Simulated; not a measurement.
# Geometry relaxation of Si2NH6

Si2NH6, multiplicity 2, computed with r2SCAN/def2-SVP, UKS.

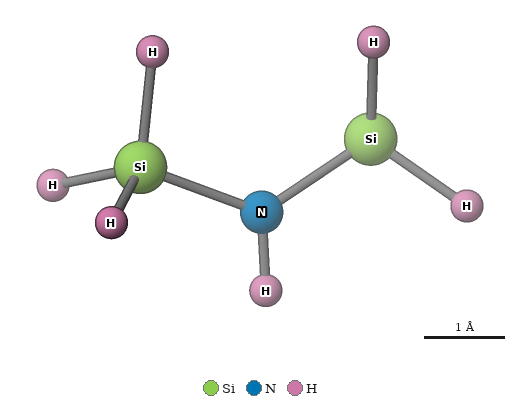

Fig. 1: The input geometry (ball-and-stick view, seen at a tilt).

## Key numbers

- outcome: converged
- total energy: −637.013938 hartree
- basis functions: 80
- largest force: 0.008 eV/Å
- ⟨S²⟩: 0.753
- SCF solution under orbital rotations: stable
- dipole moment: 1.04 D
- hardware: 1 thread of Intel Xeon @ 2.90GHz (Ice Lake), 32 GiB of memory available, shared host
- wall time: 67 s
- peak memory: 0.2 GiB

## Input file
```yaml
crystal:
  periodic: [false, false, false]
  atoms:
    - symbol: Si
      position_ang: [-0.375000, 1.301800, -0.745900]
    - symbol: N
      position_ang: [0.514800, -0.094800, -0.335900]
    - symbol: Si
      position_ang: [0.194800, -1.236100, 0.928700]
    - symbol: H
      position_ang: [0.517200, 2.267200, -1.426700]
    - symbol: H
      position_ang: [-1.010100, 1.839400, 0.475900]
    - symbol: H
      position_ang: [1.264300, -0.336200, -0.970000]
    - symbol: H
      position_ang: [1.391500, -1.422100, 1.791600]
    - symbol: H
      position_ang: [-0.186300, -2.569800, 0.392000]
    - symbol: H
      position_ang: [-0.924400, -0.683300, 1.730300]
basis:
  gaussian:
    orbitals: def2-SVP
magnetization:
  spin_polarized: true
  initial_magnetization: 1
hamiltonian:
  xc: {name: r2SCAN}
relax: {}
```

Launched with:
```bash
dft run in.yaml --threads 1 --pin off --max-ram 3480MiB --events-out events.jsonl --progress --plain --runs-dir runs
```

## The program's output
```
The last accepted step is kept in runs//last_step.txt (removed where the run ends without a failure and the disk answers)
Functional definition: r2SCAN
  name "r2SCAN"
  parameter k0 = 0.174
  parameter k1 = 0.065
  parameter a1 = 4.9479
  exchange = r2scan_x(k0 = k0, k1 = k1, a1 = a1)
  correlation = r2scan_c
912 factors; their error is unknown
mean field evaluation 1: about -17327.9493 eV, gradient 3.9e1 eV
mean field evaluation 2: about -17305.0654 eV, gradient 7.3e1 eV
mean field evaluation 4: about -17334.0296 eV, gradient 1.9e0 eV
mean field evaluation 8: about -17333.9815 eV, gradient 3.9e-2 eV
mean field evaluation 16: about -17333.9815 eV, gradient 7.8e-5 eV
mean field -17333.98151173 eV, -637.0120711614 hartree, gradient 7.8e-5 eV, S^2 0.752722; 0 other end points of the search recorded, 0 dependent functions left out
the calculation of the forces begins
reference -17333.98152371 eV, -637.0120716018 hartree; 21, 20 occupied and 59, 60 virtual orbitals, 912 factors
relax step   1: F+E_penalty+E_count = -17333.98151173 eV  Δ(F+E_penalty+E_count) = +0.000e0 eV  max|allowed force component| = 8.259e-1 eV/Å  Δτ_max = 0.0000 Å  (28 SCF iters, accepted)
these checks for a lower state are left out or cut short: starts, cluster_reference, orbital_swaps, neighbouring_geometries, increment
912 factors; their error is unknown
mean field -17334.02188428 eV, -637.0135548252 hartree, gradient 1.7e-5 eV, S^2 0.752725; 0 other end points of the search recorded, 0 dependent functions left out
[... from here on the field's lines of each further geometry are left out, up to the last ...]
relax step   2: F+E_penalty+E_count = -17334.02188428 eV  Δ(F+E_penalty+E_count) = -4.037e-2 eV  max|allowed force component| = 4.206e-1 eV/Å  Δτ_max = 0.0448 Å  (31 SCF iters, accepted)
relax step   3: F+E_penalty+E_count = -17334.03042464 eV  Δ(F+E_penalty+E_count) = -8.540e-3 eV  max|allowed force component| = 4.690e-2 eV/Å  Δτ_max = 0.0249 Å  (32 SCF iters, accepted)
relax step   4: F+E_penalty+E_count = -17334.03076387 eV  Δ(F+E_penalty+E_count) = -3.392e-4 eV  max|allowed force component| = 1.602e-2 eV/Å  Δτ_max = 0.0055 Å  (27 SCF iters, accepted)
relax step   5: F+E_penalty+E_count = -17334.03082201 eV  Δ(F+E_penalty+E_count) = -5.814e-5 eV  max|allowed force component| = 1.478e-2 eV/Å  Δτ_max = 0.0070 Å  (25 SCF iters, accepted)
relax step   6: F+E_penalty+E_count = -17334.02909742 eV  Δ(F+E_penalty+E_count) = +1.725e-3 eV  max|allowed force component| = 1.306e-1 eV/Å  Δτ_max = 0.0416 Å  (31 SCF iters, rejected (line search))
relax step   7: F+E_penalty+E_count = -17334.03107201 eV  Δ(F+E_penalty+E_count) = -2.500e-4 eV  max|allowed force component| = 8.093e-3 eV/Å  Δτ_max = 0.0208 Å  (33 SCF iters, accepted)
relax step   8: F+E_penalty+E_count = -17334.03154175 eV  Δ(F+E_penalty+E_count) = -4.697e-4 eV  max|allowed force component| = 4.410e-2 eV/Å  Δτ_max = 0.0969 Å  (31 SCF iters, accepted)
relax step   9: F+E_penalty+E_count = -17334.03172643 eV  Δ(F+E_penalty+E_count) = -1.847e-4 eV  max|allowed force component| = 2.170e-2 eV/Å  Δτ_max = 0.0087 Å  (26 SCF iters, accepted)
relax step  10: F+E_penalty+E_count = -17334.03191752 eV  Δ(F+E_penalty+E_count) = -1.911e-4 eV  max|allowed force component| = 3.753e-3 eV/Å  Δτ_max = 0.0165 Å  (32 SCF iters, accepted)
relax step  11: F+E_penalty+E_count = -17334.03214441 eV  Δ(F+E_penalty+E_count) = -2.269e-4 eV  max|allowed force component| = 1.620e-2 eV/Å  Δτ_max = 0.0460 Å  (31 SCF iters, accepted)
relax step  12: F+E_penalty+E_count = -17334.03221510 eV  Δ(F+E_penalty+E_count) = -7.069e-5 eV  max|allowed force component| = 2.994e-2 eV/Å  Δτ_max = 0.0455 Å  (31 SCF iters, accepted)
relax step  13: F+E_penalty+E_count = -17334.03228331 eV  Δ(F+E_penalty+E_count) = -6.820e-5 eV  max|allowed force component| = 1.517e-2 eV/Å  Δτ_max = 0.0052 Å  (26 SCF iters, accepted)
the calculation of the forces begins
reference -17334.03232319 eV, -637.0139384481 hartree; 21, 20 occupied and 59, 60 virtual orbitals, 912 factors
relax step  14: F+E_penalty+E_count = -17334.03231120 eV  Δ(F+E_penalty+E_count) = -2.789e-5 eV  max|allowed force component| = 5.890e-3 eV/Å  Δτ_max = 0.0047 Å  (25 SCF iters, accepted)
```

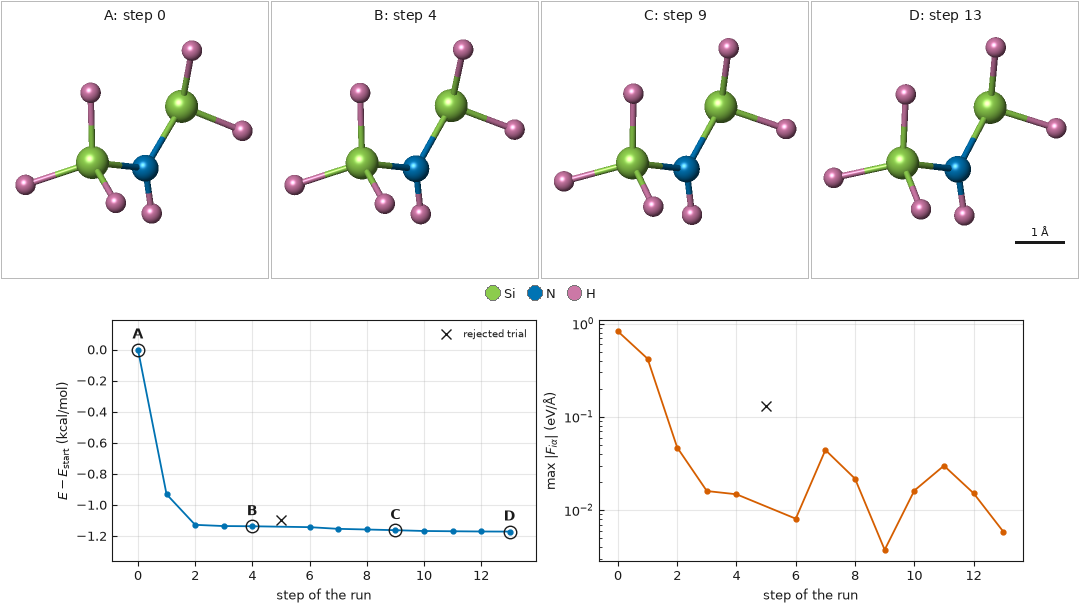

Fig. 2: Frames of the relaxation (ball-and-stick view, seen at a tilt) above the curves, on which the letters mark them (the first geometry is step 0 here and step 1 in the log).

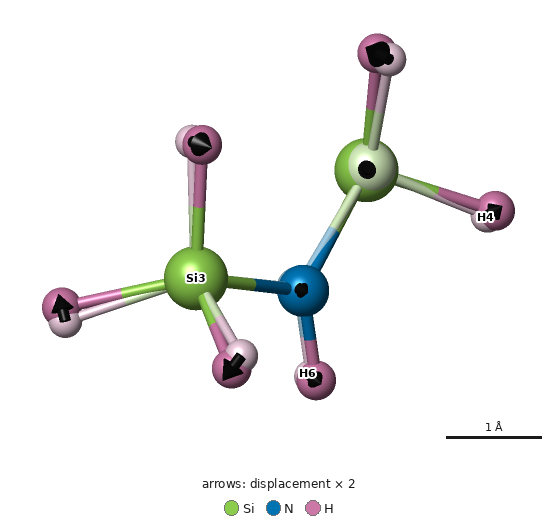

Fig. 3: Start (faint) and end (solid) with the displacements as black arrows, magnified 2 times (ball-and-stick view, seen at a tilt). The two geometries are laid on each other by the best rigid fit. The energy falls by 1.17 kcal/mol in 13 geometry steps. The largest force component goes from 0.83 to 0.0059 eV/Å. The line search rejected the trial step at point 5 (counted from 0) and went back. The atom that moves furthest after the best rigid fit is H5 (0.21 Å). Largest moves by element: H 0.21 Å, Si 0.10 Å, N 0.07 Å. Among the contacts that change: Si1–N2 1.706 → 1.749 Å, Si1–H4 1.480 → 1.502 Å, N2–Si3 1.733 → 1.749 Å, Si3–H8 1.487 → 1.497 Å. Among the angles that change: H4–Si1–H5 113.7° → 110.5°. (Atoms are counted from 1 in the order of the input.)

```
912 factors; their error is unknown
mean field -17334.03231120 eV, -637.0139380075 hartree, gradient 2.1e-5 eV, S^2 0.752729; 1 other end points of the search recorded, 0 dependent functions left out
the calculation of the forces begins
reference -17334.03232319 eV, -637.0139384481 hartree; 21, 20 occupied and 59, 60 virtual orbitals, 912 factors
Total energy: -17334.03232319 eV, -637.0139384481 hartree
Atom 0 at    -0.393507     1.284342    -0.841455 Å, force     0.003930    -0.005410     0.000452 eV/Å
Atom 1 at     0.569579    -0.071376    -0.299215 Å, force     0.002044    -0.002740    -0.000043 eV/Å
Atom 2 at     0.208761    -1.241634     0.948965 Å, force    -0.001949    -0.001475    -0.003350 eV/Å
Atom 3 at     0.523704     2.351690    -1.365776 Å, force    -0.001602     0.001259     0.000329 eV/Å
Atom 4 at    -1.163513     1.789761     0.340482 Å, force     0.001363     0.000462    -0.000612 eV/Å
Atom 5 at     1.339633    -0.320680    -0.920468 Å, force    -0.004732     0.005890     0.001585 eV/Å
Atom 6 at     1.446348    -1.565122     1.721902 Å, force    -0.000230     0.001268     0.001699 eV/Å
Atom 7 at    -0.330951    -2.530031     0.410366 Å, force    -0.001200    -0.000188     0.000250 eV/Å
Atom 8 at    -0.813254    -0.630850     1.845200 Å, force     0.002375     0.000934    -0.000311 eV/Å
Dipole moment:     0.167505    -0.110043    -0.080836 e Å
```

## Trajectory as extended XYZ (Å, eV, eV/Å), 14 frames, from step=1 to step=14
```
9
Properties=species:S:1:pos:R:3:forces:R:3 step=1 energy=-17333.98151
Si   -0.3750    1.3018   -0.7459   -0.8259   0.4685  -0.6227
N     0.5148   -0.0948   -0.3359    0.4321  -0.5352   0.3011
Si    0.1948   -1.2361    0.9287   -0.0143  -0.1615   0.1671
H     0.5172    2.2672   -1.4267    0.2330   0.2962  -0.0436
H    -1.0101    1.8394    0.4759   -0.0568   0.2089   0.2998
H     1.2643   -0.3362   -0.9700    0.2665  -0.1055  -0.2581
H     1.3915   -1.4221    1.7916    0.1116  -0.0439   0.1082
H    -0.1863   -2.5698    0.3920   -0.0498  -0.1521  -0.0301
H    -0.9244   -0.6833    1.7303   -0.0964   0.0246   0.0782
9
Properties=species:S:1:pos:R:3:forces:R:3 step=2 energy=-17334.02188
Si   -0.4027    1.2949   -0.7804   -0.2885   0.4206  -0.1837
N     0.5252   -0.0898   -0.3301    0.2757  -0.3434   0.0995
Si    0.2011   -1.2429    0.9340   -0.0351  -0.1158   0.1335
H     0.5131    2.2969   -1.4095    0.0569   0.0628  -0.0702
H    -1.0003    1.8740    0.4595   -0.0750   0.0216   0.0832
H     1.2655   -0.3455   -0.9799    0.0633  -0.0214  -0.0737
H     1.3961   -1.4422    1.8072    0.0319  -0.0004   0.0119
H    -0.1871   -2.5824    0.3981   -0.0087  -0.0379  -0.0196
H    -0.9242   -0.6970    1.7411   -0.0205   0.0139   0.0191
9
Properties=species:S:1:pos:R:3:forces:R:3 step=3 energy=-17334.03043
Si   -0.4008    1.3133   -0.7840   -0.0330   0.0469  -0.0329
N     0.5309   -0.0931   -0.3270    0.0308  -0.0289   0.0287
Si    0.2019   -1.2519    0.9402   -0.0001   0.0025   0.0025
H     0.5179    2.3165   -1.4242   -0.0062  -0.0244   0.0294
H    -1.0192    1.8864    0.4573    0.0233  -0.0185  -0.0215
H     1.2654   -0.3561   -0.9843   -0.0178   0.0171  -0.0038
H     1.4004   -1.4521    1.8118   -0.0018  -0.0020  -0.0019
H    -0.1865   -2.5928    0.4004   -0.0009   0.0081   0.0000
H    -0.9233   -0.7042    1.7498    0.0057  -0.0009  -0.0005
9
Properties=species:S:1:pos:R:3:forces:R:3 step=4 energy=-17334.03076
Si   -0.4041    1.3117   -0.7882    0.0137   0.0090  -0.0005
N     0.5332   -0.0905   -0.3244   -0.0012  -0.0160   0.0092
Si    0.2026   -1.2508    0.9410    0.0015   0.0059  -0.0026
H     0.5189    2.3147   -1.4193   -0.0026  -0.0042   0.0013
H    -1.0189    1.8832    0.4539   -0.0054  -0.0075  -0.0060
H     1.2637   -0.3554   -0.9852   -0.0070   0.0117  -0.0028
H     1.4011   -1.4542    1.8118   -0.0004  -0.0020  -0.0016
H    -0.1882   -2.5898    0.3989   -0.0018   0.0025   0.0009
H    -0.9215   -0.7028    1.7517    0.0034   0.0006   0.0020
9
Properties=species:S:1:pos:R:3:forces:R:3 step=5 energy=-17334.03082
Si   -0.4029    1.3111   -0.7889    0.0148   0.0025  -0.0098
N     0.5343   -0.0914   -0.3262   -0.0058  -0.0128   0.0115
Si    0.2026   -1.2495    0.9410    0.0083   0.0011  -0.0049
H     0.5197    2.3174   -1.4144    0.0005  -0.0006  -0.0005
H    -1.0221    1.8770    0.4528   -0.0087  -0.0027   0.0021
H     1.2639   -0.3577   -0.9875   -0.0064   0.0113  -0.0025
H     1.4017   -1.4538    1.8109   -0.0027  -0.0018  -0.0011
H    -0.1904   -2.5886    0.4006   -0.0028   0.0028   0.0021
H    -0.9200   -0.6984    1.7515    0.0029   0.0001   0.0030
9
Properties=species:S:1:pos:R:3:forces:R:3 step=6 energy=-17334.02910 accepted=F
Si   -0.3879    1.3109   -0.7954   -0.1306   0.0029   0.0042
N     0.5358   -0.0967   -0.3234    0.0235   0.1112  -0.0543
Si    0.2059   -1.2517    0.9454    0.0014  -0.0122  -0.0132
H     0.5280    2.3331   -1.4051    0.0349  -0.0206   0.0362
H    -1.0533    1.8603    0.4309    0.0274   0.0017  -0.0126
H     1.2626   -0.3442   -0.9945    0.0316  -0.0878   0.0438
H     1.4083   -1.4712    1.8059    0.0120   0.0010  -0.0031
H    -0.2100   -2.5851    0.4095    0.0011  -0.0055  -0.0026
H    -0.9026   -0.6893    1.7668   -0.0012   0.0093   0.0016
9
Properties=species:S:1:pos:R:3:forces:R:3 step=7 energy=-17334.03107
Si   -0.4002    1.3095   -0.7938    0.0067   0.0046  -0.0071
N     0.5363   -0.0920   -0.3270   -0.0048  -0.0048   0.0046
Si    0.2034   -1.2479    0.9416    0.0081  -0.0005  -0.0006
H     0.5240    2.3240   -1.4040    0.0009  -0.0021   0.0014
H    -1.0365    1.8647    0.4442   -0.0054  -0.0015  -0.0010
H     1.2663   -0.3585   -0.9878   -0.0033   0.0059   0.0011
H     1.4060   -1.4593    1.8050   -0.0030  -0.0012  -0.0013
H    -0.2007   -2.5849    0.4044   -0.0035   0.0005   0.0007
H    -0.9118   -0.6896    1.7574    0.0043  -0.0009   0.0022
9
Properties=species:S:1:pos:R:3:forces:R:3 step=8 energy=-17334.03154
Si   -0.3904    1.3025   -0.8182   -0.0071   0.0331   0.0296
N     0.5445   -0.0918   -0.3272   -0.0095   0.0217  -0.0122
Si    0.2075   -1.2423    0.9446   -0.0063  -0.0126   0.0194
H     0.5439    2.3494   -1.3597   -0.0234  -0.0210   0.0145
H    -1.1061    1.8159    0.3978    0.0294  -0.0134  -0.0441
H     1.2811   -0.3567   -0.9813    0.0088  -0.0101   0.0115
H     1.4276   -1.4902    1.7742   -0.0126   0.0000  -0.0134
H    -0.2519   -2.5668    0.4179    0.0039   0.0123   0.0076
H    -0.8694   -0.6538    1.7919    0.0168  -0.0100  -0.0128
9
Properties=species:S:1:pos:R:3:forces:R:3 step=9 energy=-17334.03173
Si   -0.3920    1.3026   -0.8172   -0.0064   0.0163   0.0168
N     0.5439   -0.0906   -0.3251   -0.0042   0.0194  -0.0084
Si    0.2066   -1.2433    0.9449    0.0006  -0.0126   0.0047
H     0.5396    2.3467   -1.3661   -0.0096  -0.0135   0.0072
H    -1.1002    1.8223    0.3985    0.0122  -0.0071  -0.0217
H     1.2836   -0.3537   -0.9764    0.0058  -0.0087   0.0082
H     1.4267   -1.4925    1.7732   -0.0057   0.0035  -0.0044
H    -0.2499   -2.5675    0.4165   -0.0025   0.0065   0.0024
H    -0.8715   -0.6580    1.7917    0.0096  -0.0037  -0.0049
9
Properties=species:S:1:pos:R:3:forces:R:3 step=10 energy=-17334.03192
Si   -0.3941    1.3000   -0.8196    0.0024   0.0023  -0.0030
N     0.5471   -0.0868   -0.3202   -0.0016  -0.0009   0.0001
Si    0.2065   -1.2443    0.9447    0.0014   0.0022   0.0033
H     0.5359    2.3438   -1.3689   -0.0023  -0.0001  -0.0013
H    -1.1066    1.8222    0.3907   -0.0012  -0.0012   0.0007
H     1.2935   -0.3473   -0.9649    0.0023   0.0011   0.0008
H     1.4295   -1.5020    1.7651    0.0004  -0.0038  -0.0004
H    -0.2615   -2.5633    0.4141   -0.0017   0.0014  -0.0003
H    -0.8635   -0.6563    1.7991    0.0003  -0.0010   0.0002
9
Properties=species:S:1:pos:R:3:forces:R:3 step=11 energy=-17334.03214
Si   -0.3942    1.2924   -0.8328    0.0077  -0.0098  -0.0037
N     0.5568   -0.0790   -0.3100    0.0162  -0.0118  -0.0020
Si    0.2076   -1.2426    0.9473    0.0002  -0.0096  -0.0032
H     0.5308    2.3490   -1.3640    0.0041   0.0061  -0.0079
H    -1.1380    1.8055    0.3615   -0.0106   0.0022   0.0110
H     1.3183   -0.3336   -0.9399   -0.0119   0.0104   0.0033
H     1.4411   -1.5366    1.7398   -0.0090   0.0073  -0.0004
H    -0.2984   -2.5471    0.4142   -0.0025   0.0064  -0.0001
H    -0.8372   -0.6418    1.8239    0.0058  -0.0012   0.0029
9
Properties=species:S:1:pos:R:3:forces:R:3 step=12 energy=-17334.03221
Si   -0.3924    1.2850   -0.8436   -0.0039  -0.0250  -0.0060
N     0.5692   -0.0709   -0.2984    0.0299  -0.0126  -0.0130
Si    0.2085   -1.2427    0.9486    0.0005  -0.0011   0.0134
H     0.5234    2.3544   -1.3648    0.0075   0.0042   0.0027
H    -1.1698    1.7878    0.3341    0.0013   0.0027   0.0059
H     1.3440   -0.3193   -0.9150   -0.0285   0.0188   0.0106
H     1.4492   -1.5694    1.7177   -0.0184   0.0016  -0.0134
H    -0.3378   -2.5301    0.4110    0.0076   0.0183   0.0062
H    -0.8075   -0.6289    1.8503    0.0039  -0.0069  -0.0063
9
Properties=species:S:1:pos:R:3:forces:R:3 step=13 energy=-17334.03228
Si   -0.3936    1.2837   -0.8440    0.0076  -0.0024   0.0130
N     0.5694   -0.0714   -0.2994    0.0131  -0.0088  -0.0094
Si    0.2089   -1.2417    0.9488   -0.0045  -0.0030   0.0071
H     0.5241    2.3535   -1.3623   -0.0004   0.0001  -0.0053
H    -1.1662    1.7879    0.3370   -0.0014  -0.0035  -0.0040
H     1.3411   -0.3207   -0.9191   -0.0152   0.0111   0.0072
H     1.4479   -1.5662    1.7204   -0.0095   0.0007  -0.0077
H    -0.3346   -2.5295    0.4108    0.0052   0.0086   0.0049
H    -0.8103   -0.6294    1.8479    0.0050  -0.0027  -0.0058
9
Properties=species:S:1:pos:R:3:forces:R:3 step=14 energy=-17334.03231
Si   -0.3935    1.2843   -0.8415    0.0039  -0.0054   0.0005
N     0.5696   -0.0714   -0.2992    0.0020  -0.0027   0.0000
Si    0.2088   -1.2416    0.9490   -0.0019  -0.0015  -0.0034
H     0.5237    2.3517   -1.3658   -0.0016   0.0013   0.0003
H    -1.1635    1.7898    0.3405    0.0014   0.0005  -0.0006
H     1.3396   -0.3207   -0.9205   -0.0047   0.0059   0.0016
H     1.4463   -1.5651    1.7219   -0.0002   0.0013   0.0017
H    -0.3310   -2.5300    0.4104   -0.0012  -0.0002   0.0003
H    -0.8133   -0.6309    1.8452    0.0024   0.0009  -0.0003
```
